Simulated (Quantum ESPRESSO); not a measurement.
# Mn3GeC: which magnetic order is lowest

Does Mn3GeC prefer parallel or opposed moments, or none?

Calculated with Quantum ESPRESSO 7.5; LDA; plane waves with GBRV 1.5 LDA potentials, no spin-orbit coupling.

### Step 1. Starting point

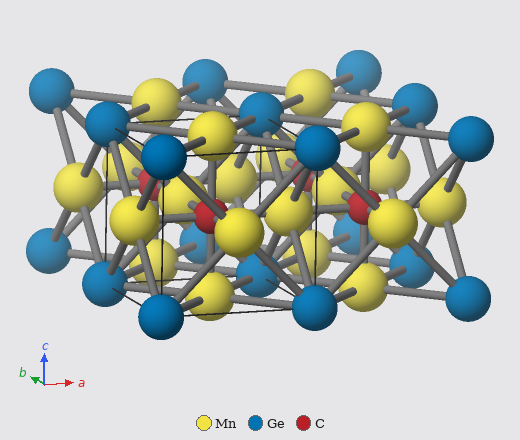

The starting structure, seen slightly off an axis (manganese yellow, germanium blue, carbon red). 2×2×1 cells are drawn. Some periodic images of atoms are drawn too.

The cell comes from Materials Project 2023-11-01, a database of computed structures, and need not be the stable phase.

### Step 2. Start 1: ferro +++

The signs are those of the starting moments on the seeded atoms, the atoms that are given a moment.

pw.in reads:

```
&CONTROL
  calculation = 'scf'
  prefix = 'pwscf'
  outdir = './tmp'
  pseudo_dir = './pseudo'
  disk_io = 'nowf'
/
&SYSTEM
  ibrav = 0
  nat = 5
  ntyp = 3
  ecutwfc = 40
  ecutrho = 280
  nbnd = 47
  occupations = 'smearing'
  smearing = 'fd'
  degauss = 0.00367493
  nspin = 2
  starting_magnetization(1) = 0.2333
  starting_magnetization(2) = 0
  starting_magnetization(3) = 0
/
&ELECTRONS
  conv_thr = 1d-08
  electron_maxstep = 150
  mixing_beta = 0.3
/
ATOMIC_SPECIES
Mn     54.9380 mn_lda_v1.5.uspp.F.UPF
Ge     72.6300 ge_lda_v1.4.uspp.F.UPF
C      12.0110 c_lda_v1.2.uspp.F.UPF
CELL_PARAMETERS angstrom
   3.7933620000    0.0000000000    0.0000000000
   0.0000000000    3.7933620000    0.0000000000
   0.0000000000    0.0000000000    3.7933620000
ATOMIC_POSITIONS crystal
Mn      0.5000000000    0.0000000000    0.5000000000
Mn      0.0000000000    0.5000000000    0.5000000000
Mn      0.5000000000    0.5000000000    0.0000000000
Ge      0.0000000000    0.0000000000    0.0000000000
C       0.5000000000    0.5000000000    0.5000000000
K_POINTS automatic
8 8 8 0 0 0
```

The run is started by

```
> OMP_NUM_THREADS=1 mpirun -n 2 pw.x -nk 2 -in pw.in > pw.out
```

Output:

```text
Program PWSCF v.7.5 starts

     Message from routine setup:
     using ibrav=0 with symmetry is DISCOURAGED, use correct ibrav instead

     K-points division:     npool     =       2
     Subspace diagonalization in iterative solution of the eigenvalue problem:

     G-vector sticks info
     --------------------
     sticks:   dense  smooth     PW     G-vecs:    dense   smooth      PW
     Sum        1137     665    213                29039    12557    2205

     Using Slab Decomposition

     bravais-lattice index     =            0
     lattice parameter (alat)  =       7.1684  a.u.
     unit-cell volume          =     368.3575 (a.u.)^3
     number of atoms/cell      =            5
     number of atomic types    =            3
     number of electrons       =        63.00
     number of Kohn-Sham states=           47
     kinetic-energy cutoff     =      40.0000  Ry
     charge density cutoff     =     280.0000  Ry
     scf convergence threshold =      1.0E-08
     mixing beta               =       0.3000
     number of iterations used =            8  plain     mixing
     Exchange-correlation= SLA  PZ   NOGX NOGC
                           (   1   1   0   0   0   0   0)

     celldm(1)=   7.168415  celldm(2)=   0.000000  celldm(3)=   0.000000
     celldm(4)=   0.000000  celldm(5)=   0.000000  celldm(6)=   0.000000

     crystal axes: (cart. coord. in units of alat)
               a(1) = (   1.000000   0.000000   0.000000 )
               a(2) = (   0.000000   1.000000   0.000000 )
               a(3) = (   0.000000   0.000000   1.000000 )

     reciprocal axes: (cart. coord. in units 2 pi/alat)
               b(1) = (  1.000000  0.000000  0.000000 )
               b(2) = (  0.000000  1.000000  0.000000 )
               b(3) = (  0.000000  0.000000  1.000000 )

     PseudoPot. # 1 for Mn read from file:
     mn_lda_v1.5.uspp.F.UPF
     Pseudo is Ultrasoft + core correction, Zval = 15.0
     Generated by new atomic code, or converted to UPF format
     Using radial grid of  859 points,  6 beta functions with:
                l(1) =   0
                l(2) =   0
                l(3) =   1
                l(4) =   1
                l(5) =   2
                l(6) =   2
     Q(r) pseudized with  8 coefficients,  rinner =    0.950   0.950   0.950
                                                       0.950   0.950

     PseudoPot. # 2 for Ge read from file:
     ge_lda_v1.4.uspp.F.UPF
     Pseudo is Ultrasoft + core correction, Zval = 14.0
     Generated by new atomic code, or converted to UPF format
     Using radial grid of  873 points,  6 beta functions with:
                l(1) =   0
                l(2) =   0
                l(3) =   1
                l(4) =   1
                l(5) =   2
                l(6) =   2
     Q(r) pseudized with  8 coefficients,  rinner =    1.400   1.400   1.400
                                                       1.400   1.400

     PseudoPot. # 3 for C  read from file:
     c_lda_v1.2.uspp.F.UPF
     Pseudo is Ultrasoft + core correction, Zval =  4.0
     Generated by new atomic code, or converted to UPF format
     Using radial grid of  721 points,  4 beta functions with:
                l(1) =   0
                l(2) =   0
                l(3) =   1
                l(4) =   1
     Q(r) pseudized with  8 coefficients,  rinner =    1.100   1.100   1.100

     atomic species   valence    mass     pseudopotential
     Mn               15.00    54.93800     Mn( 1.00)
     Ge               14.00    72.63000     Ge( 1.00)
     C                 4.00    12.01100     C ( 1.00)

     Starting magnetic structure
     atomic species   magnetization
     Mn              0.233
     Ge              0.000
     C               0.000

     48 Sym. Ops., with inversion, found

   Cartesian axes

     site n.     atom                  positions (alat units)
         1        Mn     tau(   1) = (   0.5000000   0.0000000   0.5000000  )
         2        Mn     tau(   2) = (   0.0000000   0.5000000   0.5000000  )
         3        Mn     tau(   3) = (   0.5000000   0.5000000   0.0000000  )
         4        Ge     tau(   4) = (   0.0000000   0.0000000   0.0000000  )
         5        C      tau(   5) = (   0.5000000   0.5000000   0.5000000  )

     number of k points=    35  Fermi-Dirac smearing, width (Ry)=  0.0037
                       cart. coord. in units 2pi/alat
        k(    1) = (   0.0000000   0.0000000   0.0000000), wk =   0.0019531
        k(    2) = (   0.0000000   0.0000000   0.1250000), wk =   0.0117188
        k(    3) = (   0.0000000   0.0000000   0.2500000), wk =   0.0117188
        k(    4) = (   0.0000000   0.0000000   0.3750000), wk =   0.0117188
        k(    5) = (   0.0000000   0.0000000  -0.5000000), wk =   0.0058594
        [... 30 further k-points ...]

     Dense  grid:    29039 G-vectors     FFT dimensions: (  40,  40,  40)

     Smooth grid:    12557 G-vectors     FFT dimensions: (  30,  30,  30)

     Check: negative core charge=   -0.000054
     Generating pointlists ...
     new r_m :   0.2063 (alat units)  1.4785 (a.u.) for type    1
     new r_m :   0.2917 (alat units)  2.0909 (a.u.) for type    2
     new r_m :   0.2063 (alat units)  1.4785 (a.u.) for type    3

     Initial potential from superposition of free atoms

     starting charge      61.4991, renormalised to      63.0000
     Starting wfcs are   52 randomized atomic wfcs

     Self-consistent Calculation

     iteration #  1     ecut=    40.00 Ry     beta= 0.30
     Davidson diagonalization with overlap
     ethr =  1.00E-02,  avg # of iterations =  3.0

     total energy              =    -857.35102586 Ry
     estimated scf accuracy    <       4.00535646 Ry

     total magnetization       =     5.11 Bohr mag/cell
     absolute magnetization    =     5.55 Bohr mag/cell

     iteration #  2     ecut=    40.00 Ry     beta= 0.30
     Davidson diagonalization with overlap
     ethr =  6.36E-03,  avg # of iterations =  2.0

     total energy              =    -858.07550620 Ry
     estimated scf accuracy    <       0.63884521 Ry

     total magnetization       =     6.09 Bohr mag/cell
     absolute magnetization    =     6.81 Bohr mag/cell

     iteration #  3     ecut=    40.00 Ry     beta= 0.30
     Davidson diagonalization with overlap
     ethr =  1.01E-03,  avg # of iterations =  1.6

     total energy              =    -858.18485000 Ry
     estimated scf accuracy    <       0.10077683 Ry

     total magnetization       =     5.34 Bohr mag/cell
     absolute magnetization    =     6.09 Bohr mag/cell

     [... further iterations left out ...]

     iteration # 12     ecut=    40.00 Ry     beta= 0.30
     Davidson diagonalization with overlap
     ethr =  5.21E-09,  avg # of iterations =  2.0

     total energy              =    -858.23556084 Ry
     estimated scf accuracy    <       0.00000045 Ry

     total magnetization       =     2.89 Bohr mag/cell
     absolute magnetization    =     3.27 Bohr mag/cell

     iteration # 13     ecut=    40.00 Ry     beta= 0.30
     Davidson diagonalization with overlap
     ethr =  7.13E-10,  avg # of iterations =  2.0

     total energy              =    -858.23556108 Ry
     estimated scf accuracy    <       0.00000005 Ry

     total magnetization       =     2.89 Bohr mag/cell
     absolute magnetization    =     3.26 Bohr mag/cell

     iteration # 14     ecut=    40.00 Ry     beta= 0.30
     Davidson diagonalization with overlap
     ethr =  7.34E-11,  avg # of iterations =  2.1

     total energy              =    -858.23556111 Ry
     estimated scf accuracy    <       0.00000003 Ry

     total magnetization       =     2.89 Bohr mag/cell
     absolute magnetization    =     3.26 Bohr mag/cell

     iteration # 15     ecut=    40.00 Ry     beta= 0.30
     Davidson diagonalization with overlap
     ethr =  4.96E-11,  avg # of iterations =  1.5

     Magnetic moment per site  (integrated on atomic sphere of radius R)
     atom   1 (R=0.206)  charge= 11.8907  magn=  0.8782
     atom   2 (R=0.206)  charge= 11.8907  magn=  0.8782
     atom   3 (R=0.206)  charge= 11.8907  magn=  0.8782
     atom   4 (R=0.292)  charge= 12.3382  magn= -0.0689
     atom   5 (R=0.206)  charge=  3.0125  magn= -0.0824

     End of self-consistent calculation

     [... lines left out ...]
     the Fermi energy is    17.0015 ev

!    total energy              =    -858.23556112 Ry
     estimated scf accuracy    <          7.5E-10 Ry
     smearing contrib. (-TS)   =      -0.00225231 Ry
     internal energy E=F+TS    =    -858.23330881 Ry

     The total energy is F=E-TS. E is the sum of the following terms:
     one-electron contribution =    -364.29922729 Ry
     hartree contribution      =     226.37129383 Ry
     xc contribution           =    -139.78424725 Ry
     ewald contribution        =    -580.52112809 Ry

     total magnetization       =     2.89 Bohr mag/cell
     absolute magnetization    =     3.26 Bohr mag/cell

     convergence has been achieved in  15 iterations

=------------------------------------------------------------------------------=
   JOB DONE.
=------------------------------------------------------------------------------=
```

Elapsed: 64 s, on 2 MPI ranks of Arm Neoverse V1, shared host; peak memory 0.31 GiB; 2.1 min of CPU time.

Spin moment in the atom's sphere by atom:

| atom | spin moment in the atom's sphere (μB) |
| --- | --- |
| Mn1 | 0.878 |
| Mn2 | 0.878 |
| Mn3 | 0.878 |
| Ge4 | -0.069 |
| C5 | -0.082 |

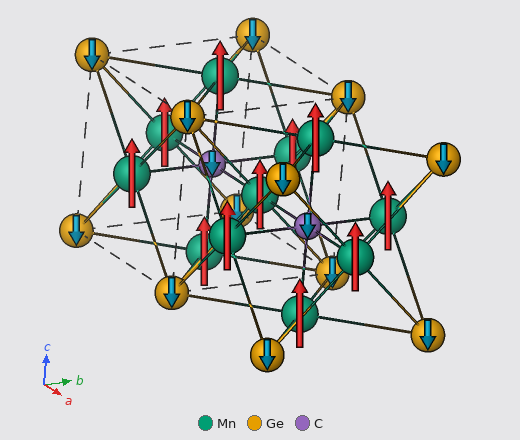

Spin moment in the atom's sphere as arrows, the longest 0.878 μB. Up and down stand for the sign. Arrows give size and sign along the axis of quantisation, drawn up and down the page. Each arrow also spans its atom, so small moments look longer than they are. The two directions have two colours. 2×1×1 cells are drawn. Some periodic images of atoms are drawn too.

This step gave:

| Quantity | Value |
| --- | --- |
| smearing term TS | 0.03064 eV |
| magnetization | 2.888 μB |
| absolute magnetization | 3.263 μB |
| final state | ferromagnetic |

(Part 1 of 2 ends here.)

[Logs and program files are shortened in this print: banners, set-up blocks, solver, clock and traceback lines can be left out without a mark of their own.]

[Logs are printed without paths, hosts, clocks, repeated set-up lines and the standing remarks that a program may print on its own settings, such as how far it seeks lower states.]

[Hosts, paths, dates, database ids (printed as entryN), source tags and the programs' standing remarks are cut or masked in the printed files.]

[Where a cell is said to come from a database of computed structures, the database is the Materials Project.]
